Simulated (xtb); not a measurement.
**Run report: C₂H₁₀Ge₂N₂, geometry relaxation (part 1 of 5)**

System: C₂H₁₀Ge₂N₂ (cyclo-(H2GeNMe)2).
Method: GFN1-xTB (xtb 6.7.1).

The geometry comes from this level: GFN2-xTB.

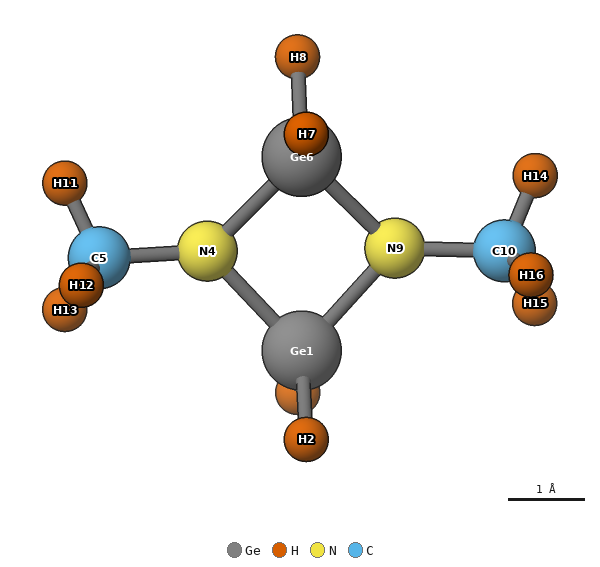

*The structure as given in the input (ball-and-stick view, seen at a tilt; atoms are numbered from 1 in the order of the input). Sticks mark near contacts.*

Bond lengths as drawn: C–H 1.09 to 1.10 Å, C–N 1.45 Å, Ge–H 1.52 to 1.53 Å and Ge–N 1.84 Å.

Input file (coord)
```
$coord
      1.877310623987     -1.675752435534     -0.474321257281  ge
      3.626970248255     -2.505568971380      1.667645510460  h
      2.679612747458     -3.015435977065     -2.886159812880  h
     -1.545606997331     -1.787397454977      0.164103816663  n
     -3.127383352688     -3.817719203275      1.099896193577  c
     -1.905259673370      1.671160401052      0.386694656882  ge
     -2.327764640314      2.767844060217      3.024752326860  h
     -3.871481911521      2.776517903129     -1.393427352515  h
      1.352949418926      1.747580925531     -0.843290283114  n
      3.125323551212      3.817435744357     -1.112670742180  c
     -5.107513975116     -3.384707359078      0.715185749126  h
     -2.918455232350     -4.124875287572      3.137795743635  h
     -2.641629252353     -5.574238533376      0.132658773949  h
      2.163245083904      5.454751150516     -1.920982194727  h
      4.648990828237      3.259248441665     -2.387498883113  h
      3.970730327586      4.391156595793      0.689579960137  h
$end
```

Launched with:
```bash
xtb coord --opt vtight -c 0 --gfn 1 --parallel 1 > coord.out 2> xtb.err
```

Log
```
* xtb version 6.7.1
   ID    Z sym.   atoms
    1   32 ge     1, 6
    2    1 h      2, 3, 7, 8, 11-16
    3    7 n      4, 9
    4    6 c      5, 10

           -------------------------------------------------
          |                Calculation Setup                |
           -------------------------------------------------

          program call               : xtb coord --opt vtight -c 0 --gfn 1 --parallel 1
          coordinate file            : coord
          omp threads                :                     1

           -------------------------------------------------
          |                 G F N 1 - x T B                 |
           -------------------------------------------------

      * Hamiltonian:
        H0-scaling (s, p, d)           1.850000    2.250000    2.000000
        zeta-weighting                 0.000000
      * Dispersion:
        s8                             2.400000
        a1                             0.630000
        a2                             5.000000
        s9                             0.000000
      * Repulsion:
        kExp                           1.500000
        rExp                           1.000000
      * Coulomb:
        alpha                          2.000000
        third order                    atomic
        anisotropic                    false
      * Halogen bond correction:
        rad-scale                      1.300000
        damping                        0.440000

          ...................................................
          :                      SETUP                      :
          :.................................................:
          :  # basis functions                  56          :
          :  # atomic orbitals                  54          :
          :  # shells                           34          :
          :  # electrons                        36          :
          :  # halogen bonds                     0          :
          :  max. iterations                   250          :
          :  Hamiltonian                  GFN1-xTB          :
          :  restarted?                      false          :
          :  GBSA solvation                  false          :
          :  PC potential                    false          :
          :  electronic temp.          300.0000000     K    :
          :  accuracy                    1.0000000          :
          :  -> integral cutoff          0.2500000E+02      :
          :  -> integral neglect         0.1000000E-07      :
          :  -> SCF convergence          0.1000000E-05 Eh   :
          :  -> wf. convergence          0.2000000E-04 e    :
          :  Broyden damping             0.4000000          :
          :  net charge                          0          :
          :  unpaired electrons                  0          :
          ...................................................

 iter      E             dE          RMSdq      gap      omega  full diag
   1    -19.2925678 -0.192926E+02  0.651E+00    4.64       0.0  T
   2    -19.3174858 -0.249180E-01  0.394E+00    3.14       1.0  T
   3    -19.1244476  0.193038E+00  0.339E+00    5.65       1.0  T
   4    -19.4106090 -0.286161E+00  0.608E-01    4.31       1.0  T
   5    -19.4195266 -0.891762E-02  0.153E-01    3.95       1.0  T
   6    -19.4205019 -0.975275E-03  0.723E-02    4.07       1.0  T
   7    -19.4205453 -0.433898E-04  0.312E-02    4.03       1.0  T
   8    -19.4205791 -0.338724E-04  0.356E-02    4.02       1.0  T
   9    -19.4206103 -0.311428E-04  0.820E-03    4.04       3.0  T
  10    -19.4206120 -0.171854E-05  0.829E-04    4.04      30.2  T
  11    -19.4206120 -0.895824E-08  0.395E-04    4.04      63.3  T
  12    -19.4206120 -0.371423E-08  0.110E-04    4.04     226.7  T
  13    -19.4206120 -0.309981E-09  0.299E-06    4.04    8362.0  T

   *** convergence criteria satisfied after 13 iterations ***

         #    Occupation            Energy/Eh            Energy/eV
      -------------------------------------------------------------
         1        2.0000           -0.7300252             -19.8650
       ...           ...                  ...                  ...
        12        2.0000           -0.4744111             -12.9094
        13        2.0000           -0.4715759             -12.8322
        14        2.0000           -0.4687698             -12.7559
        15        2.0000           -0.4236581             -11.5283
        16        2.0000           -0.4198074             -11.4235
        17        2.0000           -0.3822940             -10.4027
        18        2.0000           -0.3678123             -10.0087 (HOMO)
        19                         -0.2193530              -5.9689 (LUMO)
        20                         -0.2136692              -5.8142
        21                         -0.2024232              -5.5082
        22                         -0.1719348              -4.6786
        23                         -0.1493748              -4.0647
       ...                                ...                  ...
        54                          0.6673938              18.1607
      -------------------------------------------------------------
                  HL-Gap            0.1484592 Eh            4.0398 eV
             Fermi-level           -0.2935826 Eh           -7.9888 eV

 SCC (total)                   0 d,  0 h,  0 min,  0.041 sec
 SCC setup                      ...        0 min,  0.000 sec (  0.686%)
 Dispersion                     ...        0 min,  0.000 sec (  0.315%)
 classical contributions        ...        0 min,  0.000 sec (  0.123%)
 integral evaluation            ...        0 min,  0.010 sec ( 23.091%)
 iterations                     ...        0 min,  0.014 sec ( 33.357%)
 molecular gradient             ...        0 min,  0.017 sec ( 41.360%)
 printout                       ...        0 min,  0.000 sec (  0.982%)

         :::::::::::::::::::::::::::::::::::::::::::::::::::::
         ::                     SUMMARY                     ::
         :::::::::::::::::::::::::::::::::::::::::::::::::::::
         :: total energy             -19.259051787115 Eh    ::
         :: gradient norm              0.048032907703 Eh/a0 ::
         :: HOMO-LUMO gap              4.039781132486 eV    ::
         ::.................................................::
         :: SCC energy               -19.420612015208 Eh    ::
         :: -> electrostatic           0.073864462167 Eh    ::
         :: repulsion energy           0.168135047619 Eh    ::
         :: dispersion energy         -0.006574819526 Eh    ::
         :: halogen bond corr.         0.000000000000 Eh    ::
         :: add. restraining           0.000000000000 Eh    ::
         :: total charge               0.000000000000 e     ::
         :::::::::::::::::::::::::::::::::::::::::::::::::::::

      -----------------------------------------------------------
     |                   =====================                   |
     |                        A N C O P T                        |
     |                   =====================                   |
     |               Approximate Normal Coordinate               |
     |                Rational Function Optimizer                |
      -----------------------------------------------------------
      -----------------------------------------------------------
     |                   =====================                   |
     |                        A N C O P T                        |
     |                   =====================                   |
     |               Approximate Normal Coordinate               |
     |                Rational Function Optimizer                |
      -----------------------------------------------------------

          ...................................................
          :                      SETUP                      :
          :.................................................:
          :   optimization level         verytight          :
          :   max. optcycles                   320          :
          :   ANC micro-cycles                  20          :
          :   degrees of freedom                42          :
          :.................................................:
          :   RF solver                   davidson          :
          :   write xtbopt.log                true          :
          :   linear?                        false          :
          :   energy convergence         0.1000000E-06 Eh   :
          :   grad. convergence          0.2000000E-03 Eh/α :
          :   maxmium RF displ.          1.0000000          :
          :   Hlow (freq-cutoff)         0.1000000E-01      :
          :   Hmax (freq-cutoff)         5.0000000          :
          :   S6 in model hess.         20.0000000          :
          ...................................................

generating ANC from exact Hessian ...
Using Lindh-Hessian (1995)
 Shifting diagonal of input Hessian by    9.0197671487383061E-003
 Lowest  eigenvalues of input Hessian
    0.000000    0.000000    0.000000    0.000000    0.000000    0.000000
    0.010000    0.014940    0.015035    0.015382    0.016022    0.016198
    0.016729    0.016977    0.018764    0.022303    0.030472    0.030558
 Highest eigenvalues
    1.104752    1.105547    1.134798    1.150549    1.434136    1.445179

........................................................................
.............................. CYCLE    1 ..............................
........................................................................

 iter      E             dE          RMSdq      gap      omega  full diag
   1    -19.4206120 -0.194206E+02  0.368E-07    4.04       0.0  T
   2    -19.4206120 -0.817124E-13  0.317E-07    4.04   78791.8  T
   3    -19.4206120  0.213163E-13  0.240E-07    4.04  100000.0  T
     SCC iter.                  ...        0 min,  0.004 sec
     gradient                   ...        0 min,  0.017 sec
 * total energy  :   -19.2590518 Eh     change       -0.1492140E-12 Eh
   gradient norm :     0.0480329 Eh/α   predicted     0.0000000E+00 (-100.00%)
   displ. norm   :     0.2644338 α      lambda       -0.5561879E-02
   maximum displ.:     0.2341230 α      in ANC's #10, #12, #30, ...

........................................................................
.............................. CYCLE    2 ..............................
........................................................................

 iter      E             dE          RMSdq      gap      omega  full diag
   1    -19.4215701 -0.194216E+02  0.145E-01    4.00       0.0  T
   2    -19.4215459  0.241164E-04  0.706E-02    4.08       1.0  T
   3    -19.4216887 -0.142737E-03  0.616E-02    4.01       1.0  T
   4    -19.4217581 -0.694374E-04  0.119E-02    4.04       2.1  T
   5    -19.4217584 -0.231571E-06  0.221E-03    4.04      11.3  T
   6    -19.4217582  0.190678E-06  0.194E-03    4.04      12.9  T
   7    -19.4217584 -0.266407E-06  0.446E-04    4.04      56.1  T
   8    -19.4217584 -0.103563E-07  0.606E-05    4.04     412.4  T
   9    -19.4217584 -0.640199E-10  0.215E-05    4.04    1163.7  T
     SCC iter.                  ...        0 min,  0.007 sec
     gradient                   ...        0 min,  0.018 sec
 * total energy  :   -19.2626556 Eh     change       -0.3603788E-02 Eh
   gradient norm :     0.0222824 Eh/α   predicted    -0.2975392E-02 ( -17.44%)
   displ. norm   :     0.1123940 α      lambda       -0.1459455E-02
   maximum displ.:     0.0477992 α      in ANC's #15, #12, #4, ...

........................................................................
.............................. CYCLE    3 ..............................
........................................................................

 iter      E             dE          RMSdq      gap      omega  full diag
   1    -19.4208627 -0.194209E+02  0.761E-02    4.01       0.0  T
   2    -19.4208520  0.106737E-04  0.436E-02    4.05       1.0  T
   3    -19.4209078 -0.558593E-04  0.386E-02    4.01       1.0  T
   4    -19.4209304 -0.225763E-04  0.790E-03    4.02       3.2  T
   5    -19.4209313 -0.838977E-06  0.177E-03    4.03      14.1  T
   6    -19.4209313 -0.309011E-07  0.635E-04    4.03      39.4  T
   7    -19.4209313  0.632491E-08  0.633E-04    4.03      39.5  T
   8    -19.4209313 -0.296658E-07  0.284E-05    4.03     881.2  T
   9    -19.4209313 -0.154152E-10  0.987E-06    4.03    2533.1  T
     SCC iter.                  ...        0 min,  0.008 sec
     gradient                   ...        0 min,  0.017 sec
 * total energy  :   -19.2635629 Eh     change       -0.9073393E-03 Eh
   gradient norm :     0.0076473 Eh/α   predicted    -0.7389436E-03 ( -18.56%)
   displ. norm   :     0.1126062 α      lambda       -0.3668866E-03
   maximum displ.:     0.0799520 α      in ANC's #4, #1, #15, ...

........................................................................
.............................. CYCLE    4 ..............................
........................................................................
```

Timing: the xtb run behind this (16 atoms in its input) needed 0.99 s of wall time on one thread of Intel Xeon at 2.5 GHz (Skylake/Cascade Lake). The host was shared with other jobs.
